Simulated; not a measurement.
# The 2H-WSe2 monolayer under a gate

Wanted: Fermi level and gate voltage of the 2H-WSe2 monolayer as it is charged.

Calculated with an electronic-structure code; plane-wave DFT, PBE-D3(BJ), built-in PAW.

## Step 1: The structure

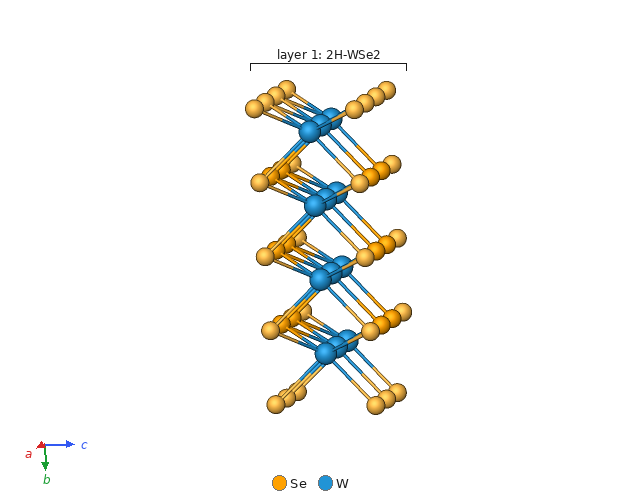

The starting structure, seen from the side, with the c axis across the page (selenium orange, tungsten blue). 2×3×1 cells are drawn. Some periodic images of atoms are drawn too.

The cell holds 3 atoms: 2 Se and 1 W. Its edges and angles: a = 3.320 Å, b = 3.320 Å, c = 38.440 Å, α = 90.0°, β = 90.0°, γ = 120.0°. Vacuum lies along c.

## Step 2: Relaxation

The starting cell is a guess, so the in-plane lattice and the atoms are relaxed first, with the slab cut off from its images along the normal.

Contents of input.yaml:

```yaml
crystal:
  lattice:
    - [3.32, 0.0, 0.0]
    - [-1.66, 2.8752043406, 0.0]
    - [0.0, 0.0, 38.4403479359]
  atoms:
    - { symbol: Se, position: [0.3333333333, 0.6666666667, 0.4513486722] }
    - { symbol: W, position: [0.0, 0.0, 0.5] }
    - { symbol: Se, position: [0.3333333333, 0.6666666667, 0.5486513278] }
  periodic: [true, true, false]
kpoints:
  mp_grid: { grid: [12, 12, 1] }
hamiltonian:
  xc: pbe
  dispersion: d3bj
scf:
  occupations: { method: fermi_dirac, width: 0.05 }
  convergence: { dr2_threshold: 1.0e-09 }
relax:
  f_tol: 0.004
  max_steps: 90
  cell: {}
output:
  write_potential: true
  write_density: true
  volumetric_format: npy
```

Command:

```
> dft run input.yaml --threads 4 --pin off --max-ram 16384MiB --backend cpu --events-out ev --progress --plain --runs-dir out
```

Numbers of over 12 decimals in the logs are rounded to 6 here.

The program printed:

```text
Warning: relax.cell: scf.convergence.dr2_threshold = 1e-9 eV is looser than the 1.58900694139e-10 eV advised for a relaxation that steers and ends on the stress (1e-10 eV for each atom of the cell: 3, times the square of relax.cell.stress_2d_tol = 0.05 N/m over 13.7 Å (the atoms' height at the walk's start and 5 Å past either face), 3.639e-2 GPa, over a crystal's default 0.05). What an SCF threshold leaves in a stress goes as its square root, and in the free energy as the threshold itself, and one threshold admits the most on a small cell: [figures from the program's tests cut] Set scf.convergence.dr2_threshold to 1.58900694139e-10 eV or tighter. [rest of the remark cut]
Engine: dft, aarch64-unknown-linux-gnu
Pseudopotentials: kind: paw
Pseudopotential: Se, paw, valence charge 16, recommended cutoff 420 eV (normal), Se.paw
Pseudopotential: W, paw, valence charge 14, recommended cutoff 420 eV (normal), W.paw
Functional definition: PBE
  parameter kappa = 0.804
  parameter beta = 0.066725
  exchange = pbe_x(kappa = kappa, mu = beta*pi^2/3)
  correlation = pbe_c(beta = beta)
Crystal: 3 atoms, lattice volume = 366.939 Å³
Basis set: ecut = 420 eV, 7293 PW (Γ), exchange–correlation on 48×48×540 points (8 copies of the dense FFT grid, shifted against one another)
Bands: 28, of which v1, the nominal top of the filled ones, is band 23 counted from 1 (22 counted from 0)
Symmetry: 12 space group operations
Space group: P-6m2 (ITA 187), of the structure as read, at distance tolerance 7.2e-5 Å
k-points: 19 of 144 (time reversal used)
Non-local potential: Se, projectors of the file, l = 0: 2, l = 1: 2, l = 2: 3, l = 3: 1
Non-local potential: W, projectors of the file, l = 0: 3, l = 1: 2, l = 2: 2, l = 3: 1
PAW form: soft (Blöchl's): semilocal exchange-correlation on the pseudo side does not see the compensation charge
PAW one-centre angular grid: Se, 590 points (default); XC on 64 Gauss nodes
PAW one-centre angular grid: W, 590 points (default); XC on 64 Gauss nodes
Initial density: superposition of atomic densities (neutral atoms: chi_scale 0, normalization atom), corrected by the library's trained network
Initial wavefunctions: pseudopotential atomic-orbital guess
Functional: x = pbe(κ = 0.804, μ = 0.219515), c = pbe(β = 0.066725)
SCF iter   1: F=—  HF=-21325.076272 eV  |F-HF|=—  |Δ(HF+E_count)|=         —  Δρ=2.17e-3  dr2=1.67e-2  ethr=1.77e-3  ⟨swp⟩=12.5  Hψ=3328  notcnv=0
preconditioner: auto → Resta (q_TF=auto, 1.930 Å⁻¹)  ε∞=2.1  [insulator: Δε(μ)=1.081 eV  Ē_g=7.984 eV  σ=0.050 eV  W_gap=1.00  n_scr=22 (ndim 8)  ℏωp=8.2 eV  f_vac=0.802  D(μ)=0.00/eV (n_scr^D=0)  ε∞_Penn≈2.1  vacuum switching on, ρ_ref=4.6e-3 e/Å³]
SCF iter   2: F=—  HF=-21325.083624 eV  |F-HF|=—  |Δ(HF+E_count)|=   7.35e-3  Δρ=1.79e-3  dr2=3.47e-2  ethr=3.62e-5  ⟨swp⟩=3.3  Hψ=1462  notcnv=0  defer=6
SCF iter   3: F=—  HF=-21325.081248 eV  |F-HF|=—  |Δ(HF+E_count)|=   2.38e-3  Δρ=9.44e-4  dr2=3.44e-3  ethr=3.62e-5  ⟨swp⟩=2.9  Hψ=874  notcnv=0  defer=6
SCF iter   4: F=—  HF=-21325.082337 eV  |F-HF|=—  |Δ(HF+E_count)|=   1.09e-3  Δρ=1.56e-4  dr2=4.16e-5  ethr=7.47e-6  ⟨swp⟩=2.7  Hψ=800  notcnv=0  defer=6
SCF iter   5: F=—  HF=-21325.082363 eV  |F-HF|=—  |Δ(HF+E_count)|=   2.52e-5  Δρ=3.42e-5  dr2=3.25e-6  ethr=9.04e-8  ⟨swp⟩=3.9  Hψ=1134  notcnv=0  defer=6
SCF iter   6: F=—  HF=-21325.082288 eV  |F-HF|=—  |Δ(HF+E_count)|=   7.50e-5  Δρ=7.03e-6  dr2=2.75e-7  ethr=7.07e-9  ⟨swp⟩=2.9  Hψ=1059  notcnv=0  defer=6
SCF iter   7: F=—  HF=-21325.082288 eV  |F-HF|=—  |Δ(HF+E_count)|=   3.38e-8  Δρ=2.03e-6  dr2=3.23e-8  ethr=5.98e-10  ⟨swp⟩=3.5  Hψ=1174  notcnv=0  defer=6
SCF iter   8: F=—  HF=-21325.082288 eV  |F-HF|=—  |Δ(HF+E_count)|=   1.05e-8  Δρ=8.49e-7  dr2=5.53e-9  ethr=7.03e-11  ⟨swp⟩=3.3  Hψ=1125  notcnv=0  defer=6
SCF iter   9: F=—  HF=-21325.082288 eV  |F-HF|=—  |Δ(HF+E_count)|=   8.12e-9  Δρ=2.90e-7  dr2=1.03e-9  ethr=2.17e-12  ⟨swp⟩=13.2  Hψ=4073  notcnv=0
SCF iter  10: F=-21325.082288 eV  HF=-21325.082288 eV  |F-HF|=2.95e-10  |Δ(HF+E_count)|=   1.64e-9  Δρ=4.48e-8  dr2=2.52e-11  ethr=2.17e-12  ⟨swp⟩=10.4  Hψ=3078  notcnv=0
SCF 1 converged in 10 iterations: F = -21325.082288 eV  dr2 = 2.52e-11
  greatest PAW one-centre occupation: 1.000 electrons in one spin orbital (limit 2), on the Se atom at site 2 (counted from 0), in its partial waves of l = 2
relax step   1: F+E_penalty+E_count = -21325.08228758 eV  Δ(F+E_penalty+E_count) = +0.000e0 eV  max|allowed force component| = 2.618e0 eV/Å  Δτ_max = 0.0000 Å  P = -6.558 N/m  Ω = 366.939 Å³  fix = [c, alpha, beta]  reactions: c -0.000 N/m  (10 SCF iters, accepted)
Crystal: 3 atoms, lattice volume = 363.294 Å³
Basis set: ecut = 420 eV, 7245 PW (Γ), exchange–correlation on 48×48×540 points (8 copies of the dense FFT grid, shifted against one another)
Initial density: handed on by an earlier stage of this run
Initial wavefunctions: those handed on with the density
iter 1 solved again at ethr=6.56e-4 eV; its pass at ethr=3.10e-3 eV (dr2=3.02e-1 eV) is discarded
SCF iter   1: F=—  HF=-21325.706504 eV  |F-HF|=—  |Δ(HF+E_count)|=         —  Δρ=6.61e-3  dr2=3.05e-1  ethr=6.56e-4  ⟨swp⟩=1.7  Hψ=3374  notcnv=0
preconditioner: auto → Resta (q_TF=auto, 1.933 Å⁻¹)  ε∞=1.9  [insulator: Δε(μ)=1.484 eV  Ē_g=8.711 eV  σ=0.050 eV  W_gap=1.00  n_scr=22 (ndim 8)  ℏωp=8.3 eV  f_vac=0.813  D(μ)=0.00/eV (n_scr^D=0)  ε∞_Penn≈1.9  vacuum switching on, ρ_ref=5.5e-3 e/Å³]
SCF iter   2: F=—  HF=-21325.707337 eV  |F-HF|=—  |Δ(HF+E_count)|=   8.33e-4  Δρ=5.32e-3  dr2=3.45e-1  ethr=6.56e-4  ⟨swp⟩=4.1  Hψ=1059  notcnv=0
SCF iter   3: F=—  HF=-21325.659559 eV  |F-HF|=—  |Δ(HF+E_count)|=   4.78e-2  Δρ=2.08e-3  dr2=1.36e-2  ethr=6.56e-4  ⟨swp⟩=3.3  Hψ=959  notcnv=0  defer=5
SCF iter   4: F=—  HF=-21325.657556 eV  |F-HF|=—  |Δ(HF+E_count)|=   2.00e-3  Δρ=4.20e-4  dr2=3.88e-4  ethr=2.96e-5  ⟨swp⟩=3.7  Hψ=1057  notcnv=0  defer=6
SCF iter   5: F=—  HF=-21325.657627 eV  |F-HF|=—  |Δ(HF+E_count)|=   7.11e-5  Δρ=1.09e-4  dr2=2.63e-5  ethr=8.44e-7  ⟨swp⟩=3.4  Hψ=977  notcnv=0  defer=6
SCF iter   6: F=—  HF=-21325.657629 eV  |F-HF|=—  |Δ(HF+E_count)|=   1.56e-6  Δρ=1.61e-5  dr2=2.10e-6  ethr=5.71e-8  ⟨swp⟩=3.6  Hψ=1093  notcnv=0  defer=6
SCF iter   7: F=—  HF=-21325.657549 eV  |F-HF|=—  |Δ(HF+E_count)|=   8.01e-5  Δρ=5.33e-6  dr2=1.23e-7  ethr=4.56e-9  ⟨swp⟩=4.2  Hψ=1273  notcnv=0  defer=6
SCF iter   8: F=—  HF=-21325.657549 eV  |F-HF|=—  |Δ(HF+E_count)|=   1.69e-7  Δρ=1.97e-6  dr2=2.65e-8  ethr=2.68e-10  ⟨swp⟩=3.1  Hψ=1116  notcnv=0  defer=6
SCF iter   9: F=—  HF=-21325.657549 eV  |F-HF|=—  |Δ(HF+E_count)|=  9.97e-10  Δρ=5.28e-7  dr2=2.04e-9  ethr=5.75e-11  ⟨swp⟩=4.1  Hψ=1222  notcnv=0  defer=6
SCF iter  10: F=-21325.657549 eV  HF=-21325.657549 eV  |F-HF|=1.16e-10  |Δ(HF+E_count)|=   2.38e-9  Δρ=9.68e-8  dr2=7.73e-11  ethr=2.17e-12  ⟨swp⟩=12.7  Hψ=3836  notcnv=0
SCF 2 converged in 10 iterations: F = -21325.657549 eV  dr2 = 7.73e-11
relax step   2: F+E_penalty+E_count = -21325.65754916 eV  Δ(F+E_penalty+E_count) = -5.753e-1 eV  max|allowed force component| = 8.140e-2 eV/Å  Δτ_max = 0.1968 Å  P = -0.630 N/m  Ω = 363.294 Å³  energy of the carried Pulay correction = +9.079e-5 eV  fix = [c, alpha, beta]  reactions: c -0.000 N/m  (10 SCF iters, accepted)
Crystal: 3 atoms, lattice volume = 362.916 Å³
Basis set: ecut = 420 eV, 7233 PW (Γ), exchange–correlation on 48×48×540 points (8 copies of the dense FFT grid, shifted against one another)
iter 1 solved again at ethr=1.00e-7 eV; its pass at ethr=3.10e-3 eV (dr2=4.62e-5 eV) is discarded
SCF iter   1: F=—  HF=-21325.658459 eV  |F-HF|=—  |Δ(HF+E_count)|=         —  Δρ=1.10e-4  dr2=4.41e-5  ethr=1.00e-7  ⟨swp⟩=4.3  Hψ=3436  notcnv=0
preconditioner: auto → Resta (q_TF=auto, 1.934 Å⁻¹)  ε∞=1.9  [insulator: Δε(μ)=1.606 eV  Ē_g=8.777 eV  σ=0.050 eV  W_gap=1.00  n_scr=22 (ndim 8)  ℏωp=8.3 eV  f_vac=0.812  D(μ)=0.00/eV (n_scr^D=0)  ε∞_Penn≈1.9  vacuum switching on, ρ_ref=5.6e-3 e/Å³]
SCF iter   2: F=—  HF=-21325.658445 eV  |F-HF|=—  |Δ(HF+E_count)|=   1.46e-5  Δρ=5.48e-5  dr2=2.32e-5  ethr=9.58e-8  ⟨swp⟩=2.9  Hψ=794  notcnv=0
SCF iter   3: F=—  HF=-21325.658442 eV  |F-HF|=—  |Δ(HF+E_count)|=   2.56e-6  Δρ=4.17e-5  dr2=1.29e-5  ethr=5.04e-8  ⟨swp⟩=3.0  Hψ=848  notcnv=0
SCF iter   4: F=—  HF=-21325.658442 eV  |F-HF|=—  |Δ(HF+E_count)|=   3.25e-8  Δρ=1.03e-5  dr2=2.33e-7  ethr=2.81e-8  ⟨swp⟩=2.7  Hψ=706  notcnv=0
SCF iter   5: F=—  HF=-21325.658363 eV  |F-HF|=—  |Δ(HF+E_count)|=   7.98e-5  Δρ=2.11e-6  dr2=2.39e-8  ethr=5.07e-10  ⟨swp⟩=4.1  Hψ=1093  notcnv=0
SCF iter   6: F=—  HF=-21325.658363 eV  |F-HF|=—  |Δ(HF+E_count)|=   2.15e-8  Δρ=3.57e-7  dr2=1.16e-9  ethr=5.20e-11  ⟨swp⟩=3.1  Hψ=853  notcnv=0
SCF iter   7: F=-21325.658363 eV  HF=-21325.658363 eV  |F-HF|=9.93e-10  |Δ(HF+E_count)|=   2.91e-9  Δρ=1.19e-7  dr2=8.98e-11  ethr=2.17e-12  ⟨swp⟩=12.5  Hψ=3821  notcnv=0
SCF 3 converged in 7 iterations: F = -21325.658363 eV  dr2 = 8.98e-11
  greatest PAW one-centre occupation: 1.000 electrons in one spin orbital (limit 2), on the Se atom at site 0 (counted from 0), in its partial waves of l = 2
relax step   3: F+E_penalty+E_count = -21325.65836256 eV  Δ(F+E_penalty+E_count) = -8.134e-4 eV  max|allowed force component| = 2.765e-2 eV/Å  Δτ_max = 0.0037 Å  P = -0.667 N/m  Ω = 362.916 Å³  energy of the carried Pulay correction = +1.003e-4 eV  fix = [c, alpha, beta]  reactions: c -0.000 N/m  (7 SCF iters, accepted)
[...]
relax step   4: F+E_penalty+E_count = -21325.66062584 eV  Δ(F+E_penalty+E_count) = -2.263e-3 eV  max|allowed force component| = 2.963e-3 eV/Å  Δτ_max = 0.0078 Å  P = +0.041 N/m  Ω = 359.156 Å³  energy of the carried Pulay correction = +1.950e-4 eV  fix = [c, alpha, beta]  reactions: c +0.000 N/m  (8 SCF iters, accepted)
Initial wavefunctions: pseudopotential atomic-orbital guess (no wavefunctions were taken with the density)
iter 1 solved again at ethr=4.90e-7 eV; its pass at ethr=3.10e-3 eV (dr2=2.25e-4 eV) is discarded
SCF iter   1: F=—  HF=-21325.660486 eV  |F-HF|=—  |Δ(HF+E_count)|=         —  Δρ=1.43e-5  dr2=1.07e-7  ethr=4.90e-7  ⟨swp⟩=6.9  Hψ=5813  notcnv=0
eigensolver tolerance schedule: the retry pair's looser diagonalisation over-reported the residual by 2104.36 of it (diagonalisation noise at 0.50 of the residual, at the tolerance the schedule requests for it); recorded, not acted on — ethr = c·dr2/N_el stays at c = 1.0e-1
preconditioner: auto → Resta (q_TF=auto, 1.937 Å⁻¹)  ε∞=1.9  [insulator: Δε(μ)=1.652 eV  Ē_g=8.808 eV  σ=0.050 eV  W_gap=1.00  n_scr=22 (ndim 8)  ℏωp=8.3 eV  f_vac=0.811  D(μ)=0.00/eV (n_scr^D=0)  ε∞_Penn≈1.9  vacuum switching on, ρ_ref=5.6e-3 e/Å³]
SCF iter   2: F=—  HF=-21325.660391 eV  |F-HF|=—  |Δ(HF+E_count)|=   9.54e-5  Δρ=7.38e-6  dr2=4.30e-8  ethr=2.33e-10  ⟨swp⟩=5.4  Hψ=1646  notcnv=0
SCF iter   3: F=—  HF=-21325.660391 eV  |F-HF|=—  |Δ(HF+E_count)|=   3.04e-8  Δρ=3.62e-6  dr2=1.05e-7  ethr=9.35e-11  ⟨swp⟩=2.9  Hψ=1131  notcnv=0
SCF iter   4: F=—  HF=-21325.660391 eV  |F-HF|=—  |Δ(HF+E_count)|=   1.37e-8  Δρ=1.28e-6  dr2=1.44e-9  ethr=9.35e-11  ⟨swp⟩=3.0  Hψ=834  notcnv=0
SCF iter   5: F=-21325.660391 eV  HF=-21325.660391 eV  |F-HF|=5.09e-11  |Δ(HF+E_count)|=  8.99e-10  Δρ=2.65e-7  dr2=5.48e-11  ethr=2.17e-12  ⟨swp⟩=17.8  Hψ=4413  notcnv=0
SCF 5 converged in 5 iterations: F = -21325.660391 eV  dr2 = 5.48e-11
relax step   5: F+E_penalty+E_count = -21325.66039074 eV  Δ(F+E_penalty+E_count) = +2.351e-4 eV  max|allowed force component| = 3.031e-3 eV/Å  Δτ_max = 0.0000 Å  P = +0.044 N/m  Ω = 359.156 Å³  fix = [c, alpha, beta]  reactions: c +0.000 N/m  stress off target by 4.42e-2 N/m on what of the cell is left free  SCF on the basis re-selected at this cell (its energy is not comparable with the rows above)  (5 SCF iters)
basis re-selected at this cell: Δ(F+E_penalty+E_count) = +2.351e-4 eV, ΔP = +0.003 N/m vs the last step (what re-selecting the basis moved, of the pressure what is left beyond the Pulay correction that the steps carried, after the strain that the cell walked since its last selection, with what the two solves' SCF thresholds leave and, on support functions, any second-order correction that the steps lacked; it is no m [...]
SCF converged after 5 iterations
Free energy (F): -21325.660391 eV
Harris-Foulkes:  -21325.660391 eV  (|F-HF|=5.09e-11)
Internal energy: -21325.660391 eV  (E = F + TS)
E sigma→0 (E₀):  -21325.660391 eV
Fermi energy:    -4.264767 eV
--- Per-component energies (eV) ---
  E_band       = -1655.414790
  E_kinetic    = 689.002332
  E_local      = -167145.485423  (includes V_loc(G=0)·N_el)
  E_nonlocal   = -1189.940826
  E_hartree    = 83057.634491
  E_xc         = -476.197581
  E_vxc        = -436.301145  (∫ρ·V_xc dr)
  E_paw        = -12385.553709  (= ΣΔE_a)
  E_vpaw       = 312.042495  (= ΣTr[D̂ρ^β])
  E_aug_tail   = -0.001254  (compensation charges beyond the density's cutoff)
  E_ewald      = 76125.893580
  E_disp       = -1.012000  (pairwise vdW)
  E_smearing   = -0.000000  (= −TS)
  E_closure    = -0.000000  (closes the sum)
  Σ components = -21325.660391   (vs F -21325.660391, Δ=0.00e0)
--- Forces (eV/Å), atoms counted from 1 ---
  atom   1  Se     0.00000000     0.00000000    -0.00303111
  atom   2  W      0.00000000    -0.00000000    -0.00000000
  atom   3  Se     0.00000000     0.00000000     0.00303111
  max |Σ_I F_I| component: 1.39e-17 eV/Å
--- 2D stress c σ (N/m, compression-positive) ---
        0.044194      -0.000000      -0.000000
       -0.000000       0.044194      -0.000000
       -0.000000      -0.000000       0.000000
  P = ½ c Tr σ = 0.0442 N/m
--- Band table (eV; the first three rows and the last of 19) ---
  k-point 0: bands = [... 19 lower, -7.3217, -6.2216, -6.2216, -5.4855, -2.0621, -2.0621, -1.9109, -1.9109, ... 1 higher]
  k-point 1: bands = [... 19 lower, -7.2502, -6.4009, -6.2100, -5.5091, -2.3743, -2.3061, -2.0472, -1.8816, ... 1 higher]
  k-point 2: bands = [... 19 lower, -6.9670, -6.8198, -6.3935, -5.6655, -2.9778, -2.5020, -2.3531, -1.4804, ... 1 higher]
  k-point 18: bands = [... 19 lower, -8.8006, -8.3903, -7.4620, -5.0566, -3.3805, -2.2818, -1.5290, -0.0524, ... 1 higher]
  the weakly bound empty levels are not read free of the cell's end (no_gap_told)
--- Relaxed structure (4 steps of the walk, 4 accepted, 1 SCFs on fresh bases) ---
  F+E_penalty+E_count = -21325.66039074 eV   max|allowed force component| = 3.031e-3 eV/Å   (the final SCF, on the basis selected at the relaxed cell)
  cell:  # Å, volume = 359.1564 Å³
    - [3.284603, -1.964951139495045e-18, 0]
    - [-1.642301, 2.844549, 0]
    - [0, 0, 38.4403479359]
  atoms:
    - { symbol: Se, position: [0.333333, 0.666667, 0.456169] }
    - { symbol: W, position: [0, -2.8783559898885975e-17, 0.500000] }
    - { symbol: Se, position: [0.333333, 0.666667, 0.543831] }
```

It took 24 s on 4 threads of Arm Neoverse V1, shared host; peak memory 0.71 GiB; 93 s of CPU time.

Relaxation path:

```
step  energy less that of the first step (eV)  largest force component (eV/Å)  volume (Å³)
   1                                   0.0000                          2.6181       366.94
   2                                  -0.5753                          0.0814       363.29
   3                                  -0.5761                          0.0276       362.92
   4                                  -0.5783                          0.0030       359.16
  5*                                  -0.5781                          0.0030       359.16
```

Relaxation steps marked * repeat the geometry before them on a plane-wave basis chosen anew for their cell, so energy and pressure can jump there.

Forces are held to the 12 operations that the run works with; a distortion that breaks them can't arise in this run.

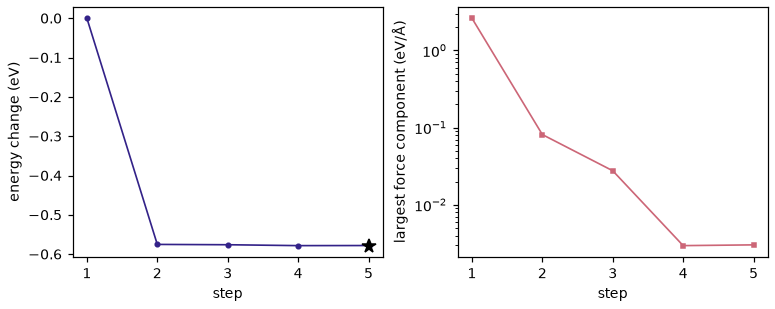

Energy and largest force along the relaxation. Stars mark steps on a basis chosen anew.

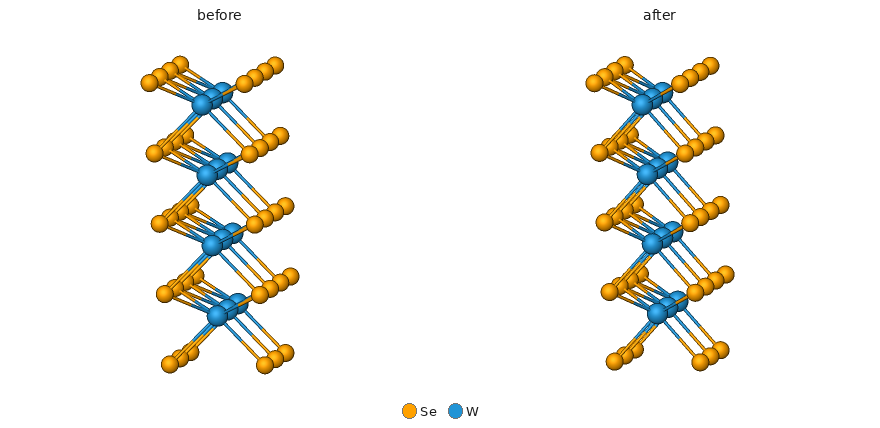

Before and after, at one scale.

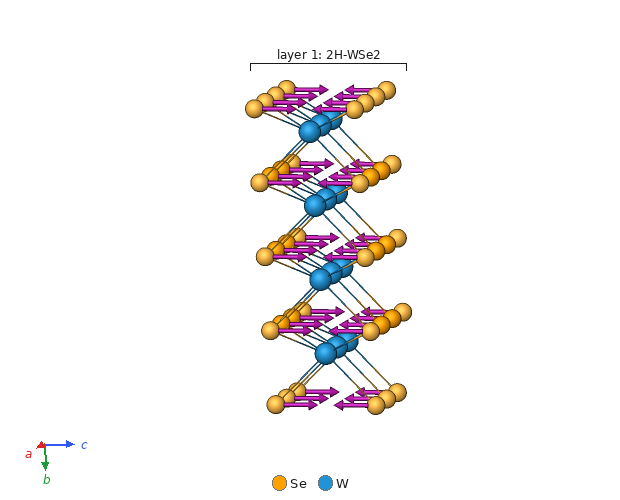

Displacements in the relaxation, exaggerated, measured against the changing cell; the longest in the cell stands for 0.19 Å. 2×3×1 cells are drawn. Some periodic images of atoms are drawn too.

```
cell as run  before  after  change
      a (Å)   3.320  3.285  -1.1 %
      b (Å)   3.320  3.285  -1.1 %
```

The atoms that moved most (Å, along periodic axes as changes of fractional coordinates times the final cell, across vacuum about the mean position):

```
atom     dx     dy      dz  length
 Se1  0.000  0.000   0.185   0.185
 Se3  0.000  0.000  -0.185   0.185
```

The relaxed structure:

```cif
data_structure
_symmetry_space_group_name_H-M 'P 1'
_symmetry_Int_Tables_number 1
_cell_length_a 3.2846
_cell_length_b 3.2846
_cell_length_c 38.4403
_cell_angle_alpha 90.000
_cell_angle_beta 90.000
_cell_angle_gamma 120.000
_cell_volume 359.16
loop_
_atom_site_label
_atom_site_type_symbol
_atom_site_fract_x
_atom_site_fract_y
_atom_site_fract_z
_atom_site_occupancy
Se1 Se 0.33333 0.66667 0.45617 1
W2 W 0.00000 0.00000 0.50000 1
Se3 Se 0.33333 0.66667 0.54383 1
```

The lattice constant a goes from 3.320 to 3.285 Å.

(Part 1 of 4 ends here.)

[Logs are printed without paths, hosts, clocks, repeated set-up lines and the standing remarks that a program may print on its own settings, such as how far it seeks lower states.]

[Hosts, paths, dates, database ids (printed as entryN), source tags and the programs' standing remarks are cut or masked in the printed files.]

[Maps of the electrostatic potential energy from the program leave out the sawtooth potential of an applied field or a dipole correction, so their vacuum need not be flat; planar profiles and work functions include it.]
